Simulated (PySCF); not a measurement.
C$_{4}$O$_{4}$, charge −2, SMILES `O=C1C(=O)C([O-])=C1[O-]`.

Method: TPSS/6-311G**; geometry: GFN2-xTB; program: PySCF. This is a single-reference result, which may miss multireference character in this system. No frequency check shows the geometry to be a minimum. The basis has no diffuse functions, which an anion needs.

Geometry (Å), atoms numbered from 1:

```
O1       1.6263    1.6264    0.0000
C2       0.7330    0.7331    0.0000
C3      -0.7331    0.7330    0.0000
O4      -1.6264    1.6262    0.0000
C5      -0.7330   -0.7331    0.0000
O6      -1.6263   -1.6264    0.0000
C7       0.7331   -0.7330    0.0000
O8       1.6264   -1.6263    0.0000
```

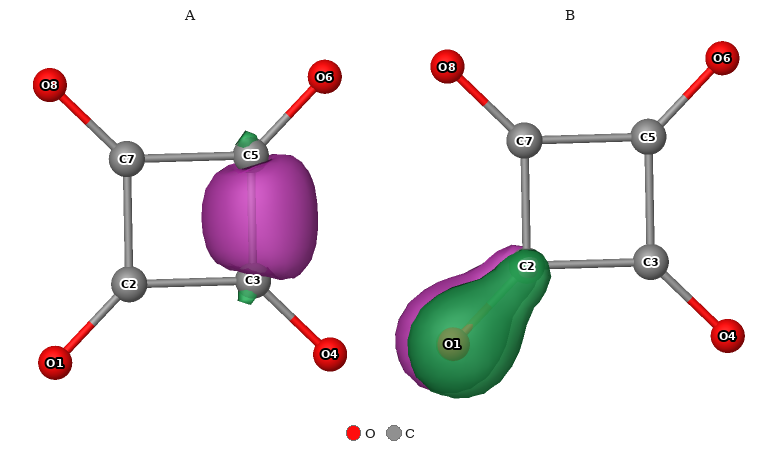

Pipek–Mezey orbitals, occupied; each surface holds about 70 % of the orbital's density. Energies are diagonal elements of the Fock matrix.

**What does each orbital represent in a Lewis picture?**

By panel:
- A: σ bond C3–C5 (C3 49 %, C5 49 %; −4.1 eV)
- B: π bond O1–C2 (O1 77 %, C2 17 %, C5 3 %; 2.3 eV)

**How do all the valence pairs divide up?**

21 pairs: 8 σ bonds, 8 lone pairs, 4 two-centre π bonds and 1 delocalised π orbital.

The PySCF run behind this (8 atoms in its input) took 84 s (wall time) on one thread of Arm Neoverse V1. The host was shared with other jobs, which can slow a run.
